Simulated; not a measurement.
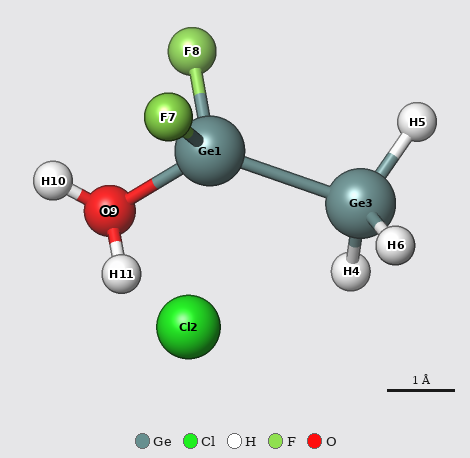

Figure 1. The structure as given in the input (ball-and-stick view, seen at a tilt; atoms are numbered from 1 in the order of the input). Sticks mark near contacts. Bond lengths as drawn: F–Ge 1.75 to 1.77 Å, Ge–Ge 2.43 Å, Ge–H 1.54 to 1.55 Å, Ge–O 1.94 Å and H–O 0.98 to 1.15 Å.

# Ge₂H₅ClOF₂: molecular dynamics (part 1 of 3)

- system: Ge₂H₅ClOF₂
- method: RKS PBE/def2-SVP

It belongs to a series of runs on one base structure; here: dynamics from the highest image of the converged band. Figures and captions count atoms from 1; the log counts them from 0 in places.

## Input
```yaml
crystal:
  periodic: [false, false, false]
  atoms:
    - { symbol: Ge, position_ang: [0.28052, -0.400476, -0.171776] }
    - { symbol: Cl, position_ang: [1.4879, -0.169624, 2.321369] }
    - { symbol: Ge, position_ang: [2.498684, 0.277941, -0.911441] }
    - { symbol: H, position_ang: [3.427485, -0.892734, -0.529476] }
    - { symbol: H, position_ang: [2.444753, 0.468172, -2.449227] }
    - { symbol: H, position_ang: [2.835228, 1.584055, -0.170378] }
    - { symbol: F, position_ang: [-0.98551, 0.665271, 0.389206] }
    - { symbol: F, position_ang: [-0.562566, -1.14146, -1.535349] }
    - { symbol: O, position_ang: [0.097754, -1.988547, 0.930719] }
    - { symbol: H, position_ang: [-0.84168, -2.221051, 1.092752] }
    - { symbol: H, position_ang: [0.618634, -1.468646, 1.814801] }
basis:
  gaussian: { orbitals: def2-SVP }
hamiltonian:
  xc: pbe
md:
  timestep: 0.5
  n_steps: 200
  ensemble: nve
  temperature: 300.0
  initial_velocities: maxwell_boltzmann
  seed: 11945
```

Command:
```bash
dft run input.yaml --threads 4 --pin off --max-ram 5120MiB --backend cpu --events-out ev --progress --plain --runs-dir out
```

## Output
```
Engine: dft, aarch64-unknown-linux-gnu
Functional definition: PBE
  parameter kappa = 0.804
  parameter beta = 0.06672455060314922
  exchange = pbe_x(kappa = kappa, mu = beta*pi^2/3)
  correlation = pbe_c(beta = beta)
1626 factors; their error is unknown
mean field evaluation 1: about -133063.0210 eV, gradient 7.0e1 eV
mean field evaluation 2: about -133033.3290 eV, gradient 1.5e2 eV
mean field evaluation 4: about -133070.5659 eV, gradient 6.7e0 eV
mean field evaluation 8: about -133070.6670 eV, gradient 2.4e-1 eV
mean field evaluation 16: about -133070.5635 eV, gradient 2.4e-4 eV
mean field -133070.56349167 eV, -4890.2530098514 hartree, gradient 6.6e-5 eV, S^2 0.000000; 0 other end points of the search recorded, 0 dependent functions left out
the calculation of the forces begins
reference -133070.56352874 eV, -4890.2530112138 hartree; 56, 56 occupied and 93, 93 virtual orbitals, 1626 factors
md step     0: t =     0.00 fs  T =   300.0 K  F+E_penalty+E_count = -133070.56349167 eV  E_kin = 0.349002 eV  conserved = -133070.21448967 eV  (28 SCF iters)
these checks for a lower state are left out or cut short: starts, cluster_reference, orbital_swaps, neighbouring_geometries, increment
1626 factors; their error is unknown
mean field -133070.55923057 eV, -4890.2528532587 hartree, gradient 1.8e-5 eV, S^2 0.000000; 0 other end points of the search recorded, 0 dependent functions left out
the calculation of the forces begins
reference -133070.55926762 eV, -4890.2528546204 hartree; 56, 56 occupied and 93, 93 virtual orbitals, 1626 factors
md step     1: t =     0.50 fs  T =   296.4 K  F+E_penalty+E_count = -133070.55923057 eV  E_kin = 0.344772 eV  conserved = -133070.21445856 eV  (31 SCF iters)
[... from here on the SCF iterations and repeated set-up lines of each step are left out, up to the last step ...]
md step     2: t =     1.00 fs  T =   285.8 K  F+E_penalty+E_count = -133070.54684142 eV  E_kin = 0.332484 eV  conserved = -133070.21435712 eV  (30 SCF iters)
md step     3: t =     1.50 fs  T =   269.7 K  F+E_penalty+E_count = -133070.52795872 eV  E_kin = 0.313763 eV  conserved = -133070.21419616 eV  (30 SCF iters)
md step     4: t =     2.00 fs  T =   250.3 K  F+E_penalty+E_count = -133070.50514166 eV  E_kin = 0.291142 eV  conserved = -133070.21399988 eV  (30 SCF iters)
md step     5: t =     2.50 fs  T =   230.1 K  F+E_penalty+E_count = -133070.48149891 eV  E_kin = 0.267698 eV  conserved = -133070.21380042 eV  (30 SCF iters)
md step     6: t =     3.00 fs  T =   211.9 K  F+E_penalty+E_count = -133070.46017572 eV  E_kin = 0.246541 eV  conserved = -133070.21363448 eV  (30 SCF iters)
md step     7: t =     3.50 fs  T =   197.9 K  F+E_penalty+E_count = -133070.44378583 eV  E_kin = 0.230251 eV  conserved = -133070.21353436 eV  (31 SCF iters)
md step     8: t =     4.00 fs  T =   189.5 K  F+E_penalty+E_count = -133070.43392345 eV  E_kin = 0.220409 eV  conserved = -133070.21351494 eV  (30 SCF iters)
md step     9: t =     4.50 fs  T =   186.8 K  F+E_penalty+E_count = -133070.43090500 eV  E_kin = 0.217330 eV  conserved = -133070.21357528 eV  (31 SCF iters)
md step    10: t =     5.00 fs  T =   189.2 K  F+E_penalty+E_count = -133070.43379330 eV  E_kin = 0.220098 eV  conserved = -133070.21369556 eV  (30 SCF iters)
md step    11: t =     5.50 fs  T =   195.0 K  F+E_penalty+E_count = -133070.44069620 eV  E_kin = 0.226851 eV  conserved = -133070.21384485 eV  (31 SCF iters)
md step    12: t =     6.00 fs  T =   202.2 K  F+E_penalty+E_count = -133070.44922910 eV  E_kin = 0.235234 eV  conserved = -133070.21399473 eV  (31 SCF iters)
md step    13: t =     6.50 fs  T =   208.8 K  F+E_penalty+E_count = -133070.45698629 eV  E_kin = 0.242866 eV  conserved = -133070.21412012 eV  (30 SCF iters)
md step    14: t =     7.00 fs  T =   212.9 K  F+E_penalty+E_count = -133070.46193031 eV  E_kin = 0.247724 eV  conserved = -133070.21420612 eV  (30 SCF iters)
md step    15: t =     7.50 fs  T =   213.5 K  F+E_penalty+E_count = -133070.46263690 eV  E_kin = 0.248390 eV  conserved = -133070.21424729 eV  (31 SCF iters)
md step    16: t =     8.00 fs  T =   209.9 K  F+E_penalty+E_count = -133070.45840493 eV  E_kin = 0.244162 eV  conserved = -133070.21424268 eV  (30 SCF iters)
md step    17: t =     8.50 fs  T =   202.1 K  F+E_penalty+E_count = -133070.44927553 eV  E_kin = 0.235080 eV  conserved = -133070.21419523 eV  (30 SCF iters)
md step    18: t =     9.00 fs  T =   190.7 K  F+E_penalty+E_count = -133070.43599011 eV  E_kin = 0.221880 eV  conserved = -133070.21411011 eV  (31 SCF iters)
md step    19: t =     9.50 fs  T =   177.0 K  F+E_penalty+E_count = -133070.41990692 eV  E_kin = 0.205911 eV  conserved = -133070.21399629 eV  (31 SCF iters)
md step    20: t =    10.00 fs  T =   162.5 K  F+E_penalty+E_count = -133070.40286236 eV  E_kin = 0.188999 eV  conserved = -133070.21386379 eV  (30 SCF iters)
md step    21: t =    10.50 fs  T =   148.9 K  F+E_penalty+E_count = -133070.38697448 eV  E_kin = 0.173243 eV  conserved = -133070.21373109 eV  (30 SCF iters)
md step    22: t =    11.00 fs  T =   138.2 K  F+E_penalty+E_count = -133070.37435865 eV  E_kin = 0.160740 eV  conserved = -133070.21361848 eV  (31 SCF iters)
md step    23: t =    11.50 fs  T =   131.7 K  F+E_penalty+E_count = -133070.36679856 eV  E_kin = 0.153251 eV  conserved = -133070.21354710 eV  (30 SCF iters)
md step    24: t =    12.00 fs  T =   130.6 K  F+E_penalty+E_count = -133070.36541866 eV  E_kin = 0.151886 eV  conserved = -133070.21353253 eV  (30 SCF iters)
md step    25: t =    12.50 fs  T =   134.8 K  F+E_penalty+E_count = -133070.37044371 eV  E_kin = 0.156863 eV  conserved = -133070.21358032 eV  (31 SCF iters)
md step    26: t =    13.00 fs  T =   143.9 K  F+E_penalty+E_count = -133070.38111471 eV  E_kin = 0.167431 eV  conserved = -133070.21368374 eV  (31 SCF iters)
md step    27: t =    13.50 fs  T =   156.4 K  F+E_penalty+E_count = -133070.39579311 eV  E_kin = 0.181967 eV  conserved = -133070.21382619 eV  (30 SCF iters)
md step    28: t =    14.00 fs  T =   170.4 K  F+E_penalty+E_count = -133070.41222563 eV  E_kin = 0.198241 eV  conserved = -133070.21398451 eV  (30 SCF iters)
md step    29: t =    14.50 fs  T =   183.8 K  F+E_penalty+E_count = -133070.42790522 eV  E_kin = 0.213772 eV  conserved = -133070.21413371 eV  (31 SCF iters)
md step    30: t =    15.00 fs  T =   194.4 K  F+E_penalty+E_count = -133070.44045367 eV  E_kin = 0.226199 eV  conserved = -133070.21425471 eV  (31 SCF iters)
md step    31: t =    15.50 fs  T =   200.8 K  F+E_penalty+E_count = -133070.44795122 eV  E_kin = 0.233619 eV  conserved = -133070.21433193 eV  (30 SCF iters)
md step    32: t =    16.00 fs  T =   201.9 K  F+E_penalty+E_count = -133070.44919344 eV  E_kin = 0.234840 eV  conserved = -133070.21435365 eV  (30 SCF iters)
md step    33: t =    16.50 fs  T =   197.3 K  F+E_penalty+E_count = -133070.44386534 eV  E_kin = 0.229550 eV  conserved = -133070.21431539 eV  (30 SCF iters)
md step    34: t =    17.00 fs  T =   187.7 K  F+E_penalty+E_count = -133070.43261639 eV  E_kin = 0.218399 eV  conserved = -133070.21421777 eV  (30 SCF iters)
md step    35: t =    17.50 fs  T =   174.5 K  F+E_penalty+E_count = -133070.41703246 eV  E_kin = 0.202960 eV  conserved = -133070.21407202 eV  (30 SCF iters)
md step    36: t =    18.00 fs  T =   159.5 K  F+E_penalty+E_count = -133070.39946198 eV  E_kin = 0.185565 eV  conserved = -133070.21389716 eV  (30 SCF iters)
md step    37: t =    18.50 fs  T =   145.2 K  F+E_penalty+E_count = -133070.38269288 eV  E_kin = 0.168970 eV  conserved = -133070.21372293 eV  (29 SCF iters)
md step    38: t =    19.00 fs  T =   134.0 K  F+E_penalty+E_count = -133070.36948513 eV  E_kin = 0.155902 eV  conserved = -133070.21358321 eV  (30 SCF iters)
md step    39: t =    19.50 fs  T =   127.7 K  F+E_penalty+E_count = -133070.36204545 eV  E_kin = 0.148537 eV  conserved = -133070.21350888 eV  (30 SCF iters)
md step    40: t =    20.00 fs  T =   127.3 K  F+E_penalty+E_count = -133070.36156508 eV  E_kin = 0.148051 eV  conserved = -133070.21351393 eV  (30 SCF iters)
md step    41: t =    20.50 fs  T =   132.7 K  F+E_penalty+E_count = -133070.36797397 eV  E_kin = 0.154378 eV  conserved = -133070.21359590 eV  (31 SCF iters)
md step    42: t =    21.00 fs  T =   142.9 K  F+E_penalty+E_count = -133070.37997732 eV  E_kin = 0.166240 eV  conserved = -133070.21373685 eV  (31 SCF iters)
md step    43: t =    21.50 fs  T =   156.0 K  F+E_penalty+E_count = -133070.39536064 eV  E_kin = 0.181456 eV  conserved = -133070.21390485 eV  (30 SCF iters)
md step    44: t =    22.00 fs  T =   169.7 K  F+E_penalty+E_count = -133070.41147307 eV  E_kin = 0.197407 eV  conserved = -133070.21406630 eV  (30 SCF iters)
md step    45: t =    22.50 fs  T =   181.8 K  F+E_penalty+E_count = -133070.42573861 eV  E_kin = 0.211543 eV  conserved = -133070.21419533 eV  (30 SCF iters)
md step    46: t =    23.00 fs  T =   190.7 K  F+E_penalty+E_count = -133070.43607399 eV  E_kin = 0.221798 eV  conserved = -133070.21427571 eV  (29 SCF iters)
md step    47: t =    23.50 fs  T =   195.0 K  F+E_penalty+E_count = -133070.44115840 eV  E_kin = 0.226858 eV  conserved = -133070.21430050 eV  (31 SCF iters)
md step    48: t =    24.00 fs  T =   194.5 K  F+E_penalty+E_count = -133070.44055295 eV  E_kin = 0.226282 eV  conserved = -133070.21427126 eV  (31 SCF iters)
md step    49: t =    24.50 fs  T =   189.5 K  F+E_penalty+E_count = -133070.43469396 eV  E_kin = 0.220500 eV  conserved = -133070.21419357 eV  (31 SCF iters)
md step    50: t =    25.00 fs  T =   181.1 K  F+E_penalty+E_count = -133070.42479931 eV  E_kin = 0.210721 eV  conserved = -133070.21407813 eV  (31 SCF iters)
md step    51: t =    25.50 fs  T =   170.8 K  F+E_penalty+E_count = -133070.41269694 eV  E_kin = 0.198756 eV  conserved = -133070.21394109 eV  (30 SCF iters)
md step    52: t =    26.00 fs  T =   160.6 K  F+E_penalty+E_count = -133070.40057583 eV  E_kin = 0.186776 eV  conserved = -133070.21379989 eV  (30 SCF iters)
md step    53: t =    26.50 fs  T =   152.1 K  F+E_penalty+E_count = -133070.39067834 eV  E_kin = 0.177000 eV  conserved = -133070.21367802 eV  (31 SCF iters)
md step    54: t =    27.00 fs  T =   147.3 K  F+E_penalty+E_count = -133070.38493909 eV  E_kin = 0.171343 eV  conserved = -133070.21359656 eV  (30 SCF iters)
md step    55: t =    27.50 fs  T =   147.1 K  F+E_penalty+E_count = -133070.38464663 eV  E_kin = 0.171075 eV  conserved = -133070.21357191 eV  (31 SCF iters)
md step    56: t =    28.00 fs  T =   151.8 K  F+E_penalty+E_count = -133070.39019221 eV  E_kin = 0.176582 eV  conserved = -133070.21360983 eV  (30 SCF iters)
md step    57: t =    28.50 fs  T =   161.0 K  F+E_penalty+E_count = -133070.40098163 eV  E_kin = 0.187277 eV  conserved = -133070.21370451 eV  (30 SCF iters)
md step    58: t =    29.00 fs  T =   173.4 K  F+E_penalty+E_count = -133070.41553202 eV  E_kin = 0.201694 eV  conserved = -133070.21383772 eV  (31 SCF iters)
md step    59: t =    29.50 fs  T =   187.2 K  F+E_penalty+E_count = -133070.43173675 eV  E_kin = 0.217750 eV  conserved = -133070.21398664 eV  (29 SCF iters)
md step    60: t =    30.00 fs  T =   200.4 K  F+E_penalty+E_count = -133070.44721884 eV  E_kin = 0.233088 eV  conserved = -133070.21413058 eV  (30 SCF iters)
md step    61: t =    30.50 fs  T =   211.0 K  F+E_penalty+E_count = -133070.45968336 eV  E_kin = 0.245434 eV  conserved = -133070.21424896 eV  (30 SCF iters)
md step    62: t =    31.00 fs  T =   217.4 K  F+E_penalty+E_count = -133070.46722664 eV  E_kin = 0.252896 eV  conserved = -133070.21433113 eV  (30 SCF iters)
md step    63: t =    31.50 fs  T =   218.5 K  F+E_penalty+E_count = -133070.46854525 eV  E_kin = 0.254177 eV  conserved = -133070.21436809 eV  (29 SCF iters)
md step    64: t =    32.00 fs  T =   213.8 K  F+E_penalty+E_count = -133070.46307630 eV  E_kin = 0.248722 eV  conserved = -133070.21435407 eV  (30 SCF iters)
md step    65: t =    32.50 fs  T =   203.5 K  F+E_penalty+E_count = -133070.45107755 eV  E_kin = 0.236789 eV  conserved = -133070.21428857 eV  (30 SCF iters)
md step    66: t =    33.00 fs  T =   188.7 K  F+E_penalty+E_count = -133070.43364759 eV  E_kin = 0.219474 eV  conserved = -133070.21417336 eV  (30 SCF iters)
md step    67: t =    33.50 fs  T =   170.8 K  F+E_penalty+E_count = -133070.41268208 eV  E_kin = 0.198666 eV  conserved = -133070.21401656 eV  (30 SCF iters)
md step    68: t =    34.00 fs  T =   152.1 K  F+E_penalty+E_count = -133070.39072295 eV  E_kin = 0.176887 eV  conserved = -133070.21383602 eV  (30 SCF iters)
md step    69: t =    34.50 fs  T =   135.0 K  F+E_penalty+E_count = -133070.37066366 eV  E_kin = 0.157004 eV  conserved = -133070.21365941 eV  (30 SCF iters)
md step    70: t =    35.00 fs  T =   121.9 K  F+E_penalty+E_count = -133070.35531025 eV  E_kin = 0.141790 eV  conserved = -133070.21352001 eV  (30 SCF iters)
md step    71: t =    35.50 fs  T =   114.7 K  F+E_penalty+E_count = -133070.34686178 eV  E_kin = 0.133413 eV  conserved = -133070.21344879 eV  (30 SCF iters)
md step    72: t =    36.00 fs  T =   114.3 K  F+E_penalty+E_count = -133070.34643482 eV  E_kin = 0.132970 eV  conserved = -133070.21346441 eV  (30 SCF iters)
md step    73: t =    36.50 fs  T =   120.5 K  F+E_penalty+E_count = -133070.35378066 eV  E_kin = 0.140215 eV  conserved = -133070.21356605 eV  (30 SCF iters)
md step    74: t =    37.00 fs  T =   132.0 K  F+E_penalty+E_count = -133070.36729966 eV  E_kin = 0.153566 eV  conserved = -133070.21373332 eV  (30 SCF iters)
md step    75: t =    37.50 fs  T =   146.5 K  F+E_penalty+E_count = -133070.38435726 eV  E_kin = 0.170426 eV  conserved = -133070.21393138 eV  (30 SCF iters)
md step    76: t =    38.00 fs  T =   161.3 K  F+E_penalty+E_count = -133070.40181266 eV  E_kin = 0.187689 eV  conserved = -133070.21412353 eV  (30 SCF iters)
md step    77: t =    38.50 fs  T =   173.9 K  F+E_penalty+E_count = -133070.41660251 eV  E_kin = 0.202325 eV  conserved = -133070.21427722 eV  (30 SCF iters)
md step    78: t =    39.00 fs  T =   182.1 K  F+E_penalty+E_count = -133070.42625230 eV  E_kin = 0.211882 eV  conserved = -133070.21437079 eV  (30 SCF iters)
md step    79: t =    39.50 fs  T =   184.7 K  F+E_penalty+E_count = -133070.42922663 eV  E_kin = 0.214832 eV  conserved = -133070.21439445 eV  (30 SCF iters)
md step    80: t =    40.00 fs  T =   181.2 K  F+E_penalty+E_count = -133070.42509707 eV  E_kin = 0.210748 eV  conserved = -133070.21434861 eV  (30 SCF iters)
md step    81: t =    40.50 fs  T =   172.2 K  F+E_penalty+E_count = -133070.41454388 eV  E_kin = 0.200301 eV  conserved = -133070.21424318 eV  (30 SCF iters)
md step    82: t =    41.00 fs  T =   159.1 K  F+E_penalty+E_count = -133070.39920981 eV  E_kin = 0.185116 eV  conserved = -133070.21409339 eV  (29 SCF iters)
md step    83: t =    41.50 fs  T =   144.0 K  F+E_penalty+E_count = -133070.38143837 eV  E_kin = 0.167514 eV  conserved = -133070.21392401 eV  (30 SCF iters)
md step    84: t =    42.00 fs  T =   129.1 K  F+E_penalty+E_count = -133070.36389877 eV  E_kin = 0.150139 eV  conserved = -133070.21375991 eV  (30 SCF iters)
md step    85: t =    42.50 fs  T =   116.5 K  F+E_penalty+E_count = -133070.34916402 eV  E_kin = 0.135535 eV  conserved = -133070.21362923 eV  (29 SCF iters)
md step    86: t =    43.00 fs  T =   108.1 K  F+E_penalty+E_count = -133070.33928363 eV  E_kin = 0.125730 eV  conserved = -133070.21355327 eV  (30 SCF iters)
md step    87: t =    43.50 fs  T =   104.8 K  F+E_penalty+E_count = -133070.33545310 eV  E_kin = 0.121911 eV  conserved = -133070.21354222 eV  (30 SCF iters)
md step    88: t =    44.00 fs  T =   106.8 K  F+E_penalty+E_count = -133070.33784925 eV  E_kin = 0.124256 eV  conserved = -133070.21359359 eV  (30 SCF iters)
```

Cost: the PBE/def2-SVP dynamics run behind this (11 atoms in its input) took 7.1 min of wall time on 4 threads of Arm Neoverse V1, with a peak memory of 0.24 GiB. The host was shared, so the time is rough. The program was a development build.
